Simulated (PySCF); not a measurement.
# One shape, several levels: C6H12 (cis-4-Methyl-2-pentene)

Wanted: a comparison of 5 runs (B3LYP/6-31G*, BHLYP/6-31G*, M06-2X/6-31G*, M06-L/6-31G*, PBE0/6-31G*) of C6H12 (cis-4-Methyl-2-pentene). Input form: a Python script.

The calculation is run with PySCF 2.14.0.

2 further runs of the same task are left out: 2 set aside as unsound or not needed.

### Step 1. The structure to begin with

The species is C6H12 (18 atoms), meant as a singlet with charge 0. SMILES: `C/C=C\C(C)C`. The C1–H7 distance was set to 1.634 Å, away from the relaxed value. At this shape a bond of the SMILES string is far longer than usual.

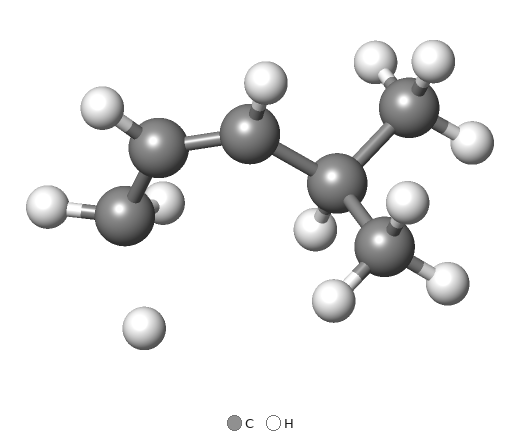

Viewed from a chosen angle; carbon grey, hydrogen white.

### Step 2. The energy at B3LYP/6-31G(d) (spherical functions) (run 1)

File input.xyz:

```xyz
18

C      1.412673    -2.054936    -0.506046
C      1.883643    -0.854506     0.258564
C      1.108383     0.097474     0.753924
C     -0.386197     0.174144     0.645374
C     -0.775827     1.389824    -0.199106
C     -1.005707     0.274794     2.040244
H      0.785500    -1.610870    -1.948630
H      0.639313    -2.589846     0.042604
H      2.237003    -2.737976    -0.690046
H      2.954203    -0.780466     0.397464
H      1.560773     0.923674     1.287504
H     -0.767197    -0.725786     0.155784
H     -1.857447     1.454714    -0.296086
H     -0.415507     2.305184     0.265814
H     -0.341997     1.316574    -1.193886
H     -0.659597     1.174204     2.545294
H     -0.727087    -0.586496     2.643444
H     -2.090847     0.313864     1.972634
```

File calc.py:

```python
from pyscf import gto, dft

mol = gto.M(
    atom='input.xyz',
    verbose=3,
    max_memory=1860,
    basis='6-31g*',
)

mf = dft.RKS(mol, xc='b3lyp')
mf.conv_tol = 1e-10
mf.grids.level = 5
mf.kernel()
if not mf.converged:
    mf = mf.newton().run(mf.mo_coeff, mf.mo_occ)

energy = mf.e_tot
print(f'total energy: {energy:.8f} hartree')
```

Command:

```sh
OMP_NUM_THREADS=1 python calc.py
```

Output:

```text
converged SCF energy = -235.775260293207
total energy: -235.77526029 hartree
```

Run time: 52 s. Hardware: 1 thread of Intel Xeon at 2.70GHz, shared host; peak memory 0.59 GiB.

### Step 3. The energy at BHLYP/6-31G(d) (spherical functions) (run 2)

File geometry.xyz:

```xyz
18

C      1.412673    -2.054936    -0.506046
C      1.883643    -0.854506     0.258564
C      1.108383     0.097474     0.753924
C     -0.386197     0.174144     0.645374
C     -0.775827     1.389824    -0.199106
C     -1.005707     0.274794     2.040244
H      0.785500    -1.610870    -1.948630
H      0.639313    -2.589846     0.042604
H      2.237003    -2.737976    -0.690046
H      2.954203    -0.780466     0.397464
H      1.560773     0.923674     1.287504
H     -0.767197    -0.725786     0.155784
H     -1.857447     1.454714    -0.296086
H     -0.415507     2.305184     0.265814
H     -0.341997     1.316574    -1.193886
H     -0.659597     1.174204     2.545294
H     -0.727087    -0.586496     2.643444
H     -2.090847     0.313864     1.972634
```

File run.py:

```python
from pyscf import gto, dft

system = gto.M(
    atom='geometry.xyz',
    max_memory=1860,
    spin=0,
    basis='6-31g*',
    charge=0,
    verbose=3,
)

calc0 = dft.RKS(system)
calc0.xc = 'bhandhlyp'
calc0.grids.level = 5
calc0.conv_tol = 1e-10
calc0.kernel()
if not calc0.converged:
    calc0 = calc0.newton().run(calc0.mo_coeff, calc0.mo_occ)

e_final = calc0.e_tot
print(f'total energy: {e_final:.8f} hartree')
```

Command:

```sh
OMP_NUM_THREADS=1 python run.py
```

Output:

```text
converged SCF energy = -235.607764419433
total energy: -235.60776442 hartree
```

Run time: 50 s. Hardware: 1 thread of Intel Xeon at 2.70GHz, shared host; peak memory 0.59 GiB.

### Step 4. A single-point energy at M06-2X/6-31G(d) (spherical functions) (run 3)

File run.py:

```python
from pyscf import gto, dft

mol = gto.M(
    atom='''
C    1.412673  -2.054936  -0.506046
C    1.883643  -0.854506   0.258564
C    1.108383   0.097474   0.753924
C   -0.386197   0.174144   0.645374
C   -0.775827   1.389824  -0.199106
C   -1.005707   0.274794   2.040244
H    0.785500  -1.610870  -1.948630
H    0.639313  -2.589846   0.042604
H    2.237003  -2.737976  -0.690046
H    2.954203  -0.780466   0.397464
H    1.560773   0.923674   1.287504
H   -0.767197  -0.725786   0.155784
H   -1.857447   1.454714  -0.296086
H   -0.415507   2.305184   0.265814
H   -0.341997   1.316574  -1.193886
H   -0.659597   1.174204   2.545294
H   -0.727087  -0.586496   2.643444
H   -2.090847   0.313864   1.972634
''',
    max_memory=1860,
    verbose=3,
    basis='6-31g*',
)

mf = dft.RKS(mol, xc='m06-2x')
mf.conv_tol = 1e-10
mf.grids.level = 5
mf.kernel()
if not mf.converged:
    mf = mf.newton().run(mf.mo_coeff, mf.mo_occ)

etot = mf.e_tot
print('E(%s) = %.9f' % ('M06-2X', etot))
```

Command:

```sh
OMP_NUM_THREADS=1 python run.py
```

Output:

```text
converged SCF energy = -235.639040287333
E(M06-2X) = -235.639040287
```

Run time: 1.7 min. Hardware: 1 thread of Intel Xeon at 2.70GHz, shared host; peak memory 0.64 GiB.

Run 4 isn't shown in full; the table further down has it.

### Step 5. A single-point energy at PBE0/6-31G(d) (spherical functions) (run 5)

File job.py:

```python
from pyscf import gto, dft

mol = gto.Mole()
mol.atom = '''
C    1.412673  -2.054936  -0.506046
C    1.883643  -0.854506   0.258564
C    1.108383   0.097474   0.753924
C   -0.386197   0.174144   0.645374
C   -0.775827   1.389824  -0.199106
C   -1.005707   0.274794   2.040244
H    0.785500  -1.610870  -1.948630
H    0.639313  -2.589846   0.042604
H    2.237003  -2.737976  -0.690046
H    2.954203  -0.780466   0.397464
H    1.560773   0.923674   1.287504
H   -0.767197  -0.725786   0.155784
H   -1.857447   1.454714  -0.296086
H   -0.415507   2.305184   0.265814
H   -0.341997   1.316574  -1.193886
H   -0.659597   1.174204   2.545294
H   -0.727087  -0.586496   2.643444
H   -2.090847   0.313864   1.972634
'''
mol.verbose = 3
mol.basis = '6-31g*'
mol.charge = 0
mol.max_memory = 1860
mol.build()

mf = dft.RKS(mol)
mf.xc = 'pbe0'
mf.conv_tol = 1e-10
mf.grids.level = 5
mf.kernel()
if not mf.converged:
    mf = mf.newton().run(mf.mo_coeff, mf.mo_occ)

e_final = mf.e_tot
print('E = %.10f Eh' % e_final)
```

Command:

```sh
OMP_NUM_THREADS=1 python job.py
```

Output:

```text
converged SCF energy = -235.472381048461
E = -235.4723810485 Eh
```

Run time: 75 s. Hardware: 1 thread of Intel Xeon at 2.70GHz, shared host; peak memory 0.59 GiB.

### Step 6. The series

```tsv
run	level	energy (Eh)	dipole moment (D)	HOMO energy (eV)	LUMO energy (eV)	wall time
1	B3LYP/6-31G* (spherical functions)	-235.775260	0.59	-6.36	-0.42	52 s
2	BHLYP/6-31G* (spherical functions)	-235.607764	0.60	-7.56	0.89	50 s
3	M06-2X/6-31G* (spherical functions)	-235.639040	0.48	-7.77	0.68	1.7 min
4	M06-L/6-31G* (spherical functions)	-235.726274	0.58	-5.76	-1.03	2 min
5	PBE0/6-31G* (spherical functions)	-235.472381	0.53	-6.61	-0.21	75 s
```

### Step 7. Outcome

| quantity | value |
| --- | --- |
| run 5: total energy | -235.47238 Eh |
| run 5: dipole moment | 0.53 D |
| run 5: HOMO energy | -6.61 eV |
| run 5: LUMO energy | -0.21 eV |
| run 5: HOMO–LUMO gap | 6.40 eV |

What this shows: The dipole moment (its size) runs from 0.48 D (M06-2X/6-31G*) to 0.60 D (BHLYP/6-31G*). The HOMO–LUMO gap runs from 4.73 eV (M06-L/6-31G*) to 8.45 eV (M06-2X/6-31G*). Totals of different functionals can't be ranked against each other. All runs together took 6.7 min, the longest 2 min.
